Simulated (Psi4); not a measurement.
**C3H3N (E-propargylimine) at wB97M-V/def2-SVPD**

Aim: the energy change on altering one bond length of C3H3N (E-propargylimine) at wB97M-V/def2-SVPD, from 2 runs. 

The calculation is run with Psi4 1.11.

2 further runs of the same task are left out: 2 set aside as unsound or not needed. Runs told in other sessions of the task aren't counted.

**1. The molecule**

C3H3N: 7 atoms, total charge 0, spin state singlet. As SMILES, `[H]/N=C/C#C`. The shape is that of a PBE0-D4/def2-TZVP optimisation.

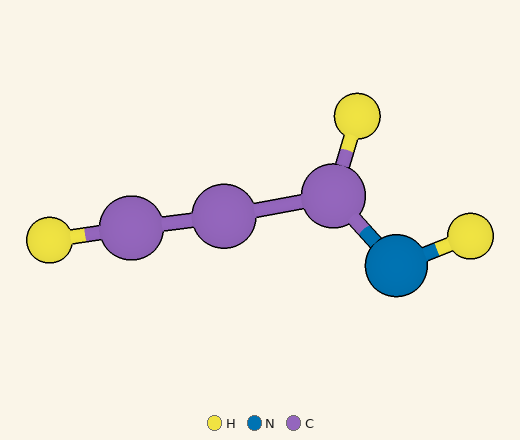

The structure, seen from a chosen angle (hydrogen yellow, nitrogen blue, carbon purple).

**2. The energy at wB97M-V/def2-SVPD**

job.py

```python
import psi4

psi4.set_memory('2200 MB')
psi4.set_num_threads(1)
psi4.set_output_file('psi4.out', False)

m = psi4.geometry("""
0 1
H      0.841710    -2.014980     1.203370
N      0.102900    -1.529480     0.695820
C      0.496610    -0.371020     0.360310
C     -0.343680     0.528040    -0.365300
C     -0.996310     1.332180    -0.974190
H      1.491240     0.025700     0.594490
H     -1.592480     2.029580    -1.514510
symmetry c1
no_reorient
no_com
""")

psi4.set_options({
    'puream': True,
    'e_convergence': 1e-09,
    'd_convergence': 1e-08,
    'scf_type': 'pk',
    'dft_radial_points': 99,
    'dft_spherical_points': 590,
})

energy_value, wavefunction = psi4.energy('wb97m-v/def2-SVPD', return_wfn=True)
print('E =', round(energy_value, 9))
for k, v in sorted(psi4.core.scalar_variables().items()):
    print(f'{k:45s} {v:18.10f}')
```

On the command line:

```console
$ python job.py
```

psi4.out:

```text
[...]
  Running in c1 symmetry.
[...]
  Nuclear repulsion =   90.453680095321630
[...]
  Multiplicity = 1
[...]
  Nalpha       = 14
  Nbeta        = 14
[...]
    Number of basis functions: 104
[...]
   @RKS iter   1:  -170.45426544887070   -7.50993e-01   4.83669e-03 ADIIS/DIIS
[...]
   @RKS iter  13:  -170.58667163277391   -1.87583e-12   2.34450e-09 DIIS
[...]
    Orbital Energies [Eh]
    ---------------------
    Doubly Occupied:
       1A    -14.528824     2A    -10.437624     3A    -10.378933
       4A    -10.375624     5A     -1.044467     6A     -0.889040
       7A     -0.777074     8A     -0.645708     9A     -0.636345
      10A     -0.577655    11A     -0.486740    12A     -0.401046
      13A     -0.389188    14A     -0.381214
[...]
  @RKS Final Energy:  -170.58667163277391
   => Energetics <=
    Nuclear Repulsion Energy =             90.4536800953216300
    One-Electron Energy =                -407.5604729775336637
    Two-Electron Energy =                 163.4248271339065752
    DFT Exchange-Correlation Energy =     -17.0172121101809779
    Empirical Dispersion Energy =           0.0000000000000000
    VV10 Nonlocal Energy =                  0.1125062257125385
    Total Energy =                       -170.5866716327739141
[...]
 Multipole Moments:
 ------------------------------------------------------------------------------------
     Multipole            Electronic (a.u.)      Nuclear  (a.u.)        Total (a.u.)
 ------------------------------------------------------------------------------------
 L = 1.  Multiply by 2.5417464519 to convert [e a0] to [Debye]
 Dipole X            :          7.4035115           -6.8020881            0.6014235
 Dipole Y            :          3.7644398           -3.2708514            0.4935885
 Dipole Z            :          1.3955627           -1.3624736            0.0330891
 Magnitude           :                                                    0.7787391
[...]
```

On the terminal:

```text
E = -170.586671633
CURRENT ENERGY                                   -170.5866716328
CURRENT REFERENCE ENERGY                         -170.5866716328
DD SOLVATION ENERGY                                 0.0000000000
DFT FUNCTIONAL TOTAL ENERGY                      -170.5866716328
DFT TOTAL ENERGY                                 -170.5866716328
DFT VV10 ENERGY                                     0.1125062257
DFT XC ENERGY                                     -17.0172121102
GRID ELECTRONS ALPHA                               14.0000000038
GRID ELECTRONS BETA                                14.0000000038
GRID ELECTRONS TOTAL                               28.0000000076
NUCLEAR REPULSION ENERGY                           90.4536800953
ONE-ELECTRON ENERGY                              -407.5604729775
PCM POLARIZATION ENERGY                             0.0000000000
PE ENERGY                                           0.0000000000
SCF ITERATION ENERGY                             -170.5866716328
SCF ITERATIONS                                     13.0000000000
SCF TOTAL ENERGY                                 -170.5866716328
TWO-ELECTRON ENERGY                               163.4248271339
XC GRID RADIAL POINTS                              99.0000000000
XC GRID SPHERICAL POINTS                          590.0000000000
XC GRID TOTAL POINTS                           392302.0000000000
```

It took 3.4 min on 1 thread of Intel Xeon Platinum 8259CL at 2.50GHz (Skylake/Cascade Lake), shared host; peak memory 1.2 GiB.

**3. The distorted shape at the same level**

job.in

```
memory 2200 MB

molecule {
  0 1
  H      0.931145    -2.119601     1.284426
  N      0.192335    -1.634101     0.776876
  C      0.586045    -0.475641     0.441366
  C     -0.254245     0.423419    -0.284244
  C     -0.906875     1.227559    -0.893134
  H      1.580675    -0.078921     0.675546
  H     -1.592480     2.029580    -1.514510
  units angstrom
  symmetry c1
  no_reorient
  no_com
}

set {
  basis                def2-SVPD
  reference            rks
  puream               true
  e_convergence        1e-09
  d_convergence        1e-08
  scf_type             pk
  dft_radial_points    99
  dft_spherical_points 590
}

energy("wb97m-v")
```

On the command line:

```console
$ psi4 -n 1 job.in job.out
```

job.out:

```text
[...]
  Running in c1 symmetry.
[...]
  Nuclear repulsion =   89.902363189532849
[...]
  Multiplicity = 1
[...]
  Nalpha       = 14
  Nbeta        = 14
[...]
    Number of basis functions: 104
[...]
   @RKS iter   1:  -170.43430851941093   -7.81430e-01   4.93163e-03 DIIS/ADIIS
[...]
   @RKS iter  13:  -170.57386254495540   -1.56319e-12   2.43318e-09 DIIS
[...]
    Orbital Energies [Eh]
    ---------------------
    Doubly Occupied:
       1A    -14.527797     2A    -10.436810     3A    -10.389300
       4A    -10.375041     5A     -1.043487     6A     -0.886740
       7A     -0.773077     8A     -0.637106     9A     -0.611354
      10A     -0.570859    11A     -0.485761    12A     -0.399879
      13A     -0.388176    14A     -0.380054
[...]
  @RKS Final Energy:  -170.57386254495540
   => Energetics <=
    Nuclear Repulsion Energy =             89.9023631895328492
    One-Electron Energy =                -406.5447988291795127
    Two-Electron Energy =                 162.9322478102791081
    DFT Exchange-Correlation Energy =     -16.9761010992006511
    Empirical Dispersion Energy =           0.0000000000000000
    VV10 Nonlocal Energy =                  0.1124263836128322
    Total Energy =                       -170.5738625449554036
[...]
 Multipole Moments:
 ------------------------------------------------------------------------------------
     Multipole            Electronic (a.u.)      Nuclear  (a.u.)        Total (a.u.)
 ------------------------------------------------------------------------------------
 L = 1.  Multiply by 2.5417464519 to convert [e a0] to [Debye]
 Dipole X            :          2.8009622           -2.2388814            0.5620808
 Dipole Y            :          9.1502805           -8.6088874            0.5413931
 Dipole Z            :         -2.7765441            2.7732147           -0.0033295
 Magnitude           :                                                    0.7804181
[...]
```

Run time: 3.4 min. Hardware: 1 thread of Intel Xeon Platinum 8259CL at 2.50GHz (Skylake/Cascade Lake), shared host; peak memory 1.2 GiB.

**4. Results**

Level: wB97M-V/def2-SVPD.

| quantity | value |
| --- | --- |
| first shape: total energy | -170.58667 Eh |
| first shape: dipole moment | 1.98 D |
| first shape: HOMO energy | -10.37 eV |
| first shape: LUMO energy | 0.63 eV |
| first shape: HOMO–LUMO gap | 11.00 eV |
| distorted shape: total energy | -170.57386 Eh |
| distorted shape: dipole moment | 1.98 D |
| distorted shape: HOMO energy | -10.34 eV |
| distorted shape: LUMO energy | 0.67 eV |
| distorted shape: HOMO–LUMO gap | 11.01 eV |
| energy change with the C5–H7 bond stretched from 1.065 to 1.224 Å | 0.349 eV |

What this shows: With the C5–H7 bond stretched from 1.065 to 1.224 Å the energy rises by 0.35 eV (8.0 kcal/mol). The first shape isn't relaxed at this level, so the change isn't measured from a minimum.
